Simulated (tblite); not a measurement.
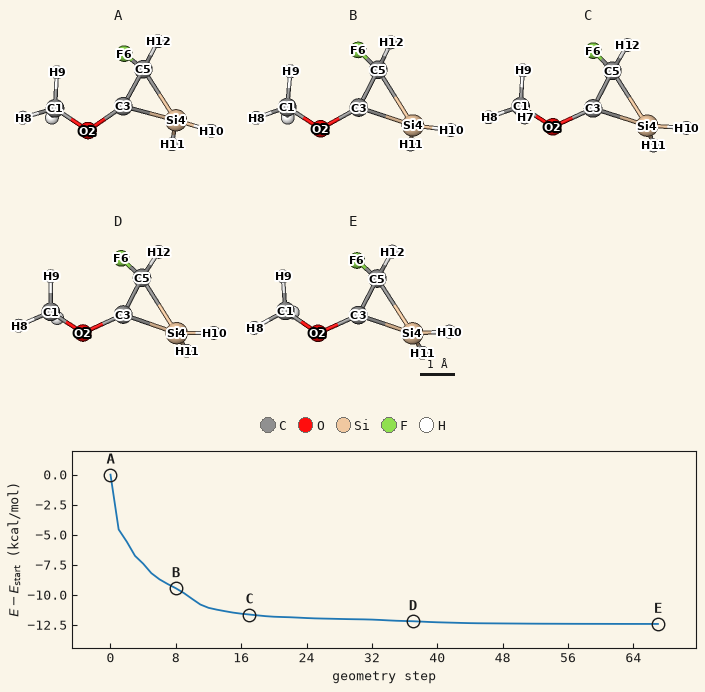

Frames of a relaxation of C3H6FOSi (multiplicity 2), marked on the history of the run. A ball-and-stick model, seen face on.

All numbers below come from GFN2-xTB geometry optimisation, gas phase in tblite 0.8.0. 

> Describe the path.

The energy falls by 12.4 kcal/mol in 67 geometry steps. H11 moves most after the best rigid fit: 0.48 Å. By element the largest moves are H 0.48 Å, O 0.27 Å, Si 0.22 Å, C 0.19 Å, F 0.10 Å. Among the contacts that change: Si4–C5 1.837 → 1.970 Å, C1–O2 1.355 → 1.414 Å, O2–C3 1.373 → 1.346 Å, C1–H7 1.118 → 1.094 Å. Among the angles between lasting bonds that change: O2–C3–Si4 112.2° → 129.2°, C3–Si4–H11 116.5° → 130.1°, Si4–C5–F6 116.7° → 126.3°. Among other motions, torsion angles change about C1–O2 by about 40°. Cost: 0.34 s on 1 thread of Arm Neoverse V1 (shared host). From step 0 to 8: Si4 moves most (0.17 Å), energy −9.45 kcal/mol. From step 8 to 17: H11 moves most (0.24 Å), energy −2.18 kcal/mol. From step 17 to 37: H7 moves most (0.18 Å), energy −0.56 kcal/mol. From step 37 to 67: H atoms move most (0.17 Å), energy −0.22 kcal/mol.
